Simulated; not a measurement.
# Run report: V, geometry relaxation

V (Im-3m, 1 atom in the cell), computed with DFT, LDA, PAW with the program's default frozen-core files, scalar-relativistic, no spin polarisation.

The structure was built on a prototype by a generator; it need not be a known phase. It belongs to a series of runs on one base structure; here: cell relaxed at zero pressure.

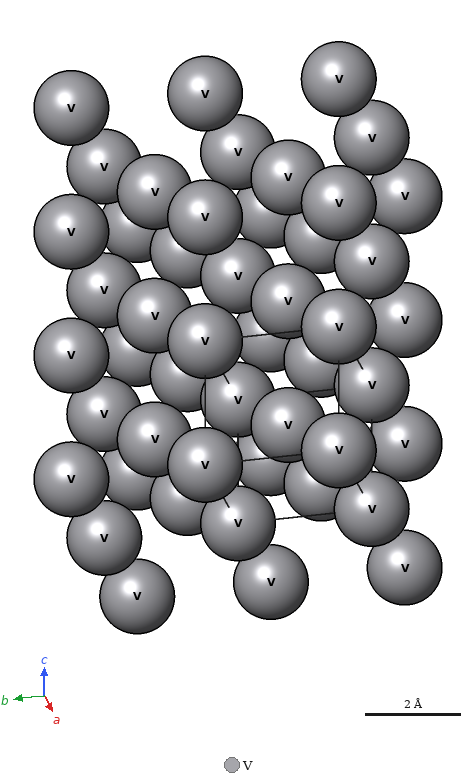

Figure 1. The structure as given in the input (spheres-only view of the cell 2 times as large as that of the calculation, set on its symmetry axes, repeated 2 × 2 × 3, seen at an oblique angle). An atom can appear more than once, as a periodic image.

**Input**
```yaml
crystal:
  lattice:
    - [-1.4636444885, 1.4636444885, 1.4636444885]
    - [1.4636444885, -1.4636444885, 1.4636444885]
    - [1.4636444885, 1.4636444885, -1.4636444885]
  atoms:
    - { symbol: V, position: [0.0, 0.0, 0.0] }
kpoints:
  mp_grid: { grid: [24, 24, 24] }
scf:
  occupations: { method: fermi_dirac, width: 0.08 }
hamiltonian:
  xc: lda
  pseudopotentials: { kind: paw }
output:
  forces: true
  stress: true
relax:
  f_tol: 0.005
  max_steps: 40
  cell: {}
```

Run as:
```bash
dft run input.yaml --threads 1 --pin off --max-ram 3584MiB --backend cpu --events-out ev --progress --plain --runs-dir out
```

**The program's output**
```
Engine: dft, x86_64-unknown-linux-gnu
Pseudopotentials: kind: paw
Pseudopotential: V, paw, valence charge 13, recommended cutoff 420 eV (normal), V.paw
Functional definition: SPW92
  exchange = slater_x
  correlation = pw_c
Crystal: 1 atoms, lattice volume = 12.542 Å³
Basis set: ecut = 420 eV, 225 PW (Γ)
Bands: 11, of which v1, the nominal top of the filled ones, is band 7 counted from 1 (6 counted from 0)
Symmetry: 48 space group operations
Space group: Im-3m (ITA 229), of the structure as read, at distance tolerance 2.3e-5 Å
k-points: 413 of 13824
Non-local potential: V, projectors of the file, l = 0: 3, l = 1: 2, l = 2: 3, l = 3: 1
PAW form: soft (Blöchl's): semilocal exchange-correlation on the pseudo side does not see the compensation charge
PAW frozen core: V, regenerated for the run's functional, and the local potential with it (the file was generated under x = pbe(κ = 0.804, μ = 0.2195149727645171), c = pbe(β = 0.06672455060314922))
PAW one-centre angular grid: V, 590 points (default); XC on 64 Gauss nodes
Initial density: superposition of atomic densities (neutral atoms: chi_scale 0, normalization atom), corrected by the library's trained network
Initial wavefunctions: pseudopotential atomic-orbital guess
Functional: x = slater, c = lda
SCF iter   1: F=—  HF=-2860.475455 eV  |F-HF|=—  |Δ(HF+E_count)|=         —  Δρ=8.54e-3  dr2=2.10e-3  ethr=1.77e-3  ⟨swp⟩=4.1  Hψ=22818  notcnv=0
preconditioner: auto → none  [metal: Δε(μ)=0.012 eV  Ē_g=7.244 eV  σ=0.080 eV  W_gap=0.04  n_scr=0 (ndim 8)  ℏωp=23.4 eV  f_vac=0.000  D(μ)=1.63/eV (n_scr^D=18)]
SCF iter   2: F=—  HF=-2860.475089 eV  |F-HF|=—  |Δ(HF+E_count)|=   3.65e-4  Δρ=3.97e-3  dr2=4.88e-4  ethr=1.62e-5  ⟨swp⟩=1.0  Hψ=7847  notcnv=0
SCF iter   3: F=—  HF=-2860.475099 eV  |F-HF|=—  |Δ(HF+E_count)|=   9.24e-6  Δρ=1.53e-3  dr2=2.08e-4  ethr=3.75e-6  ⟨swp⟩=2.3  Hψ=5780  notcnv=0
SCF iter   4: F=—  HF=-2860.475027 eV  |F-HF|=—  |Δ(HF+E_count)|=   7.12e-5  Δρ=7.75e-5  dr2=1.73e-7  ethr=1.60e-6  ⟨swp⟩=2.9  Hψ=7481  notcnv=0
SCF iter   5: F=—  HF=-2860.475027 eV  |F-HF|=—  |Δ(HF+E_count)|=   1.45e-7  Δρ=1.42e-5  dr2=4.59e-9  ethr=1.33e-9  ⟨swp⟩=1.3  Hψ=4754  notcnv=0
SCF iter   6: F=-2860.475027 eV  HF=-2860.475027 eV  |F-HF|=3.41e-11  |Δ(HF+E_count)|=  2.86e-10  Δρ=9.82e-7  dr2=5.79e-11  ethr=3.53e-11  ⟨swp⟩=2.0  Hψ=12428  notcnv=0
SCF 1 converged in 6 iterations: F = -2860.475027 eV  dr2 = 5.79e-11
  greatest PAW one-centre occupation: 1.000 electrons in one spin orbital (limit 2), on the V atom at site 0 (counted from 0), in its partial waves of l = 0
relax step   1: F+E_penalty+E_count = -2860.47502720 eV  Δ(F+E_penalty+E_count) = +0.000e0 eV  max|allowed force component| = 0.000e0 eV/Å  Δτ_max = 0.0000 Å  P = -0.083 GPa  Ω = 12.542 Å³  (6 SCF iters, dr2 threshold 1.00e-7 eV, accepted)
Crystal: 1 atoms, lattice volume = 12.537 Å³
Initial density: handed on by an earlier stage of this run
Initial wavefunctions: those handed on with the density
iter 1 solved again at ethr=3.19e-10 eV; its pass at ethr=3.10e-3 eV (dr2=4.15e-8 eV) is discarded
SCF iter   1: F=—  HF=-2860.475031 eV  |F-HF|=—  |Δ(HF+E_count)|=         —  Δρ=2.13e-5  dr2=5.03e-8  ethr=3.19e-10  ⟨swp⟩=2.1  Hψ=28943  notcnv=0
preconditioner: auto → none  [metal: Δε(μ)=0.013 eV  Ē_g=7.245 eV  σ=0.080 eV  W_gap=0.04  n_scr=0 (ndim 8)  ℏωp=23.4 eV  f_vac=0.000  D(μ)=1.63/eV (n_scr^D=18)]
SCF iter   2: F=-2860.475031 eV  HF=-2860.475031 eV  |F-HF|=1.81e-9  |Δ(HF+E_count)|=   1.52e-9  Δρ=1.39e-5  dr2=1.12e-8  ethr=1.33e-10  ⟨swp⟩=2.0  Hψ=14356  notcnv=0
SCF 2 converged in 2 iterations: F = -2860.475031 eV  dr2 = 1.12e-8
relax step   2: F+E_penalty+E_count = -2860.47503070 eV  Δ(F+E_penalty+E_count) = -3.501e-6 eV  max|allowed force component| = 0.000e0 eV/Å  Δτ_max = 0.0000 Å  P = -0.006 GPa  Ω = 12.537 Å³  energy of the carried Pulay correction = +2.230e-6 eV  (2 SCF iters, dr2 threshold 1.72e-8 eV, accepted)
Initial wavefunctions: pseudopotential atomic-orbital guess (no wavefunctions were taken with the density)
iter 1 solved again at ethr=1.91e-10 eV; its pass at ethr=3.10e-3 eV (dr2=2.48e-8 eV) is discarded
SCF iter   1: F=—  HF=-2860.475029 eV  |F-HF|=—  |Δ(HF+E_count)|=         —  Δρ=1.39e-5  dr2=1.13e-8  ethr=1.91e-10  ⟨swp⟩=3.0  Hψ=36659  notcnv=0
SCF iter   2: F=—  HF=-2860.475029 eV  |F-HF|=—  |Δ(HF+E_count)|=   2.65e-9  Δρ=3.36e-6  dr2=9.59e-10  ethr=8.70e-11  ⟨swp⟩=2.1  Hψ=6679  notcnv=0
SCF iter   3: F=—  HF=-2860.475029 eV  |F-HF|=—  |Δ(HF+E_count)|=   1.16e-9  Δρ=3.11e-6  dr2=5.74e-10  ethr=7.37e-12  ⟨swp⟩=2.0  Hψ=7301  notcnv=0
SCF iter   4: F=-2860.475029 eV  HF=-2860.475029 eV  |F-HF|=8.64e-12  |Δ(HF+E_count)|=  5.71e-10  Δρ=2.70e-7  dr2=6.49e-12  ethr=1.00e-12  ⟨swp⟩=2.9  Hψ=17701  notcnv=0
SCF 3 converged in 4 iterations: F = -2860.475029 eV  dr2 = 6.49e-12
relax step   3: F+E_penalty+E_count = -2860.47502897 eV  Δ(F+E_penalty+E_count) = +1.736e-6 eV  max|allowed force component| = 0.000e0 eV/Å  Δτ_max = 0.0000 Å  P = -0.007 GPa  Ω = 12.537 Å³  stress off target by 6.86e-3 GPa  SCF on the basis re-selected at this cell (its energy is not comparable with the rows above)  (4 SCF iters)
```

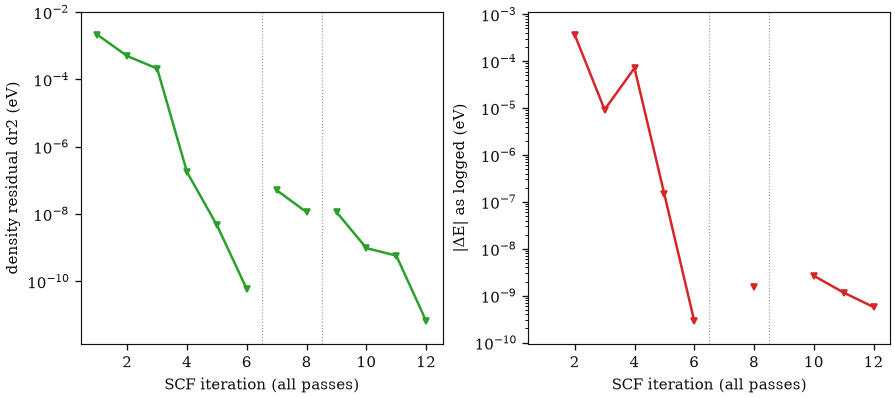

Figure 2. Convergence of the self-consistent field: density residual dr2 and size of the energy change against the SCF iteration. The dotted lines part the SCF passes of the relaxation: geometry steps, rejected trials and re-solves on a re-selected basis. The passes take 6, 2 and 4 iterations.

```
basis re-selected at this cell: Δ(F+E_penalty+E_count) = +1.736e-6 eV, ΔP = -0.001 GPa vs the last step (what re-selecting the basis moved, of the pressure what is left beyond the Pulay correction that the steps carried, after the strain that the cell walked since its last selection, with what the two solves' SCF thresholds leave and, on support functions, any second-order correction that the steps lacked; it is no measure of the basis error at this ecutwfc). This SCF's stress stands 6.86e-3 GPa from its target on what of the cell is left free (relax.cell.stress_tol is 5.00e-2 GPa) and its largest allowed force component is 0.00e0 eV/Å (relax.f_tol is 5.00e-3 eV/Å): within both
SCF converged after 4 iterations
Free energy (F): -2860.475029 eV
Harris-Foulkes:  -2860.475029 eV  (|F-HF|=8.64e-12)
Internal energy: -2860.440738 eV  (E = F + TS)
E sigma→0 (E₀):  -2860.457883 eV
Entropy (-TS):   -0.034291 eV (-34.291 meV/atom)
Fermi energy:    17.627978 eV
--- Per-component energies (eV) ---
  E_band       = -126.835672
  E_kinetic    = 338.385920
  E_local      = -847.962835  (includes V_loc(G=0)·N_el)
  E_nonlocal   = -40.335445
  E_hartree    = 394.168819
  E_xc         = -130.080753
  E_vxc        = -165.862649  (∫ρ·V_xc dr)
  E_paw        = -1062.078941  (= ΣΔE_a)
  E_vpaw       = -199.398477  (= ΣTr[D̂ρ^β])
  E_aug_tail   = 0.000252  (compensation charges beyond the density's cutoff)
  E_ewald      = -1512.883904
  E_core_change = 0.346150  (= ΣΔE_core)
  E_smearing   = -0.034291  (= −TS)
  E_closure    = 0.000000  (closes the sum)
  Σ components = -2860.475029   (vs F -2860.475029, Δ=0.00e0)
--- Forces (eV/Å), atoms counted from 1 ---
  atom   1  V      0.00000000    -0.00000000    -0.00000000
  max |Σ_I F_I| component: 8.22e-32 eV/Å
--- Stress (GPa, compression-positive) ---
       -0.006860      -0.000000       0.000000
       -0.000000      -0.006860      -0.000000
        0.000000      -0.000000      -0.006860
  P = ⅓ Tr σ = -0.0069 GPa (-0.069 kbar)
--- Relaxed structure (2 steps of the walk, 2 accepted, 1 SCFs on fresh bases) ---
  F+E_penalty+E_count = -2860.47502897 eV   max|allowed force component| = 0.000e0 eV/Å   (the final SCF, on the basis selected at the relaxed cell)
  cell:  # Å, volume = 12.5374 Å³
    - [-1.4634666377529055, 1.4634666377529055, 1.4634666377529055]
    - [1.4634666377529055, -1.4634666377529055, 1.4634666377529055]
    - [1.4634666377529055, 1.4634666377529055, -1.4634666377529055]
  atoms:
    - { symbol: V, position: [0.0, 0.0, 0.0] }
```

**Trajectory as extended XYZ (Å, eV, eV/Å), 3 frames, from step=1 to step=3**
```
1
Lattice="-1.4636 1.4636 1.4636 1.4636 -1.4636 1.4636 1.4636 1.4636 -1.4636" Properties=species:S:1:pos:R:3:forces:R:3 step=1 energy=-2860.47503 pressure_GPa=-0.08
V     0.0000    0.0000    0.0000    0.0000   0.0000   0.0000
1
Lattice="-1.4635 1.4635 1.4635 1.4635 -1.4635 1.4635 1.4635 1.4635 -1.4635" Properties=species:S:1:pos:R:3:forces:R:3 step=2 energy=-2860.47503 pressure_GPa=-0.01
V     0.0000    0.0000    0.0000    0.0000   0.0000   0.0000
1
Lattice="-1.4635 1.4635 1.4635 1.4635 -1.4635 1.4635 1.4635 1.4635 -1.4635" Properties=species:S:1:pos:R:3:forces:R:3 step=3 energy=-2860.47503 pressure_GPa=-0.01
V     0.0000    0.0000    0.0000    0.0000   0.0000   0.0000
```

**Key numbers**

| quantity | value |
| --- | --- |
| outcome | converged |
| space group (tolerance 0.01 Å) | Im-3m (229) |
| electrons treated | 13 |
| free energy | −2860.4750 eV |
| Fermi energy | 17.628 eV |
| pressure | −0.01 GPa |
| final volume | 12.54 Å³ |
| largest force (length of the vector) at the end | under 0.001 eV/Å |
| final cell | a = 2.535 Å, b = 2.535 Å, c = 2.535 Å, α = 109.47°, β = 109.47°, γ = 109.47° |
| hardware | 1 thread of Intel Xeon (Sapphire Rapids), 192 GiB of memory available, shared host |
| wall time | 7.4 s |
| peak memory | 0.39 GiB |

**Notes**

The run has no spin polarisation, so a magnetic state may lie lower.
